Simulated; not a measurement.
# Electrostatic potential of Pd(111)-(2x2)-Ag, hcp site

A slab of Pd(111)-(2x2)-Ag, hcp site between vacuum on both sides (PBE, 12 × 12 k-points in the plane). The curve is the electrostatic potential energy of an electron, averaged over planes parallel to the surface; zero is the Fermi level.

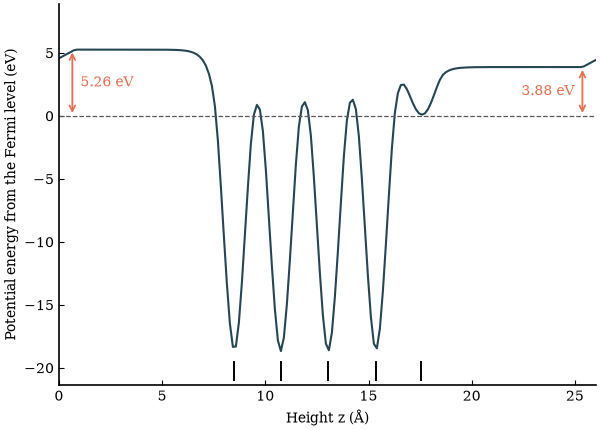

Away from the slab the potential is flat, and its height above the Fermi level is the work function: 3.88 eV on the upper face and 5.26 eV on the lower one. The difference of 1.38 eV is the step that the slab's dipole makes between its two sides. The kink at the cell's edge is the counter-step of the dipole correction. The ticks at the foot mark the five atomic layers, 9.0 Å from the first to the last. Near the atoms the curve depends on how their cores are smoothed; only its flat parts count here. With so few layers the work function can still change by about a tenth of an eV as the slab grows.

Values given without a source come from calculations.

Run time: 1.9 min on 4 threads of Arm Neoverse V2, shared host (SCF and DOS, PBE, AgPd16, 17 atoms, k-mesh 12×12×1, cutoff 420 eV).
